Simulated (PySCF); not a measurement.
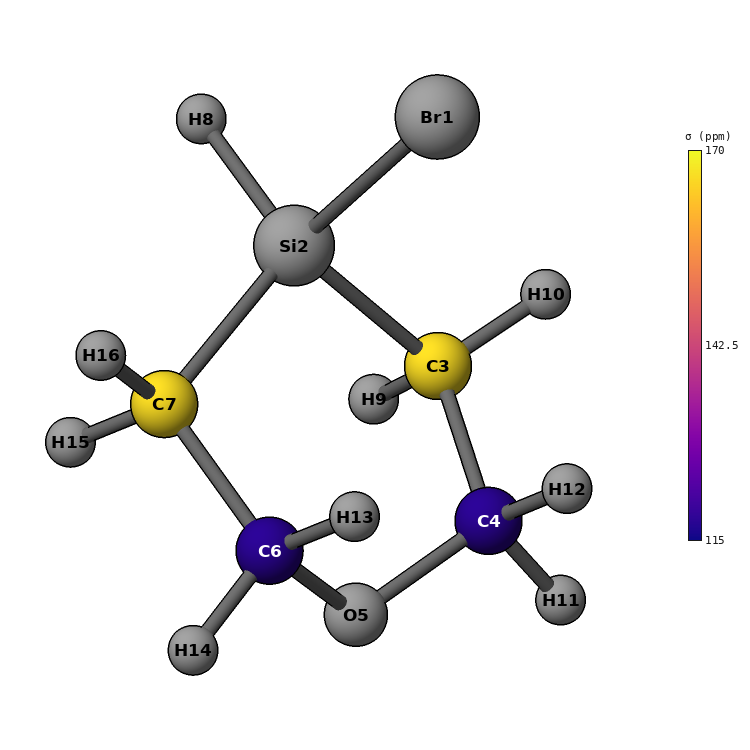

Atoms are coloured by their isotropic NMR shieldings (C only, the others grey). The computed structure is the end point of a PBE0-D3(BJ)/def2-SVP optimisation. No frequency run is at hand to confirm it as a minimum. Properties computed with GIAO PBE0/pcSseg-1 NMR shielding, non-relativistic, IEF-PCM acetone (PySCF 2.14.0).

List the isotropic NMR shieldings of the C atoms.

| atom | σ (ppm) |
| --- | --- |
| C3 | 166.3 |
| C4 | 117.8 |
| C6 | 118.0 |
| C7 | 166.2 |

Time and hardware: the PBE0/pcSseg-1 NMR shielding run behind this (16 atoms in its input) needed 52 s on one thread of Arm Neoverse N1, with a peak memory of 1.1 GiB. The host was shared with other jobs, which can slow a run.
